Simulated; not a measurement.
# The band structure of ZrSi₂N₄ monolayer in an electric field

ZrSi₂N₄ monolayer; a = 3.030 Å in the plane. Calculated with the PBE functional (a plane-wave cutoff of 420 eV and 18 × 18 × 1 k-points). The field stands at right angles to the layer. Each panel has its zero at its own valence-band top.

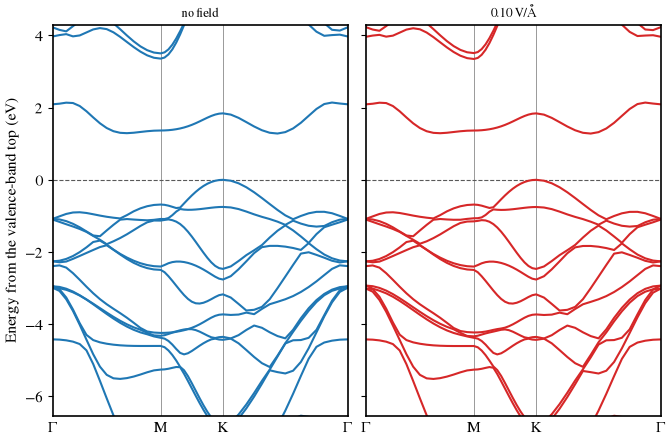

```
   field  gap on the path (eV)  smallest vertical gap (eV)  valence top                               conduction bottom
no field                  1.28                        1.80            K  between K and Γ (about 44 % of the way from K)
0.10 V/Å                  1.28                        1.80            K  between K and Γ (about 44 % of the way from K)
```

The gap on this path changes by less than 0.01 eV. PBE as a rule gives too small a gap, so the measured one is probably larger.

Wall times of the underlying runs (PBE-D3(BJ), ZrSi2N4, 7 atoms, k-mesh 18×18×1, cutoff 420 eV), all on 2 threads of Arm Neoverse V2, shared host:

| run | wall time |
| --- | --- |
| SCF, bands and DOS | 22 s |
| SCF and bands | 23 s |
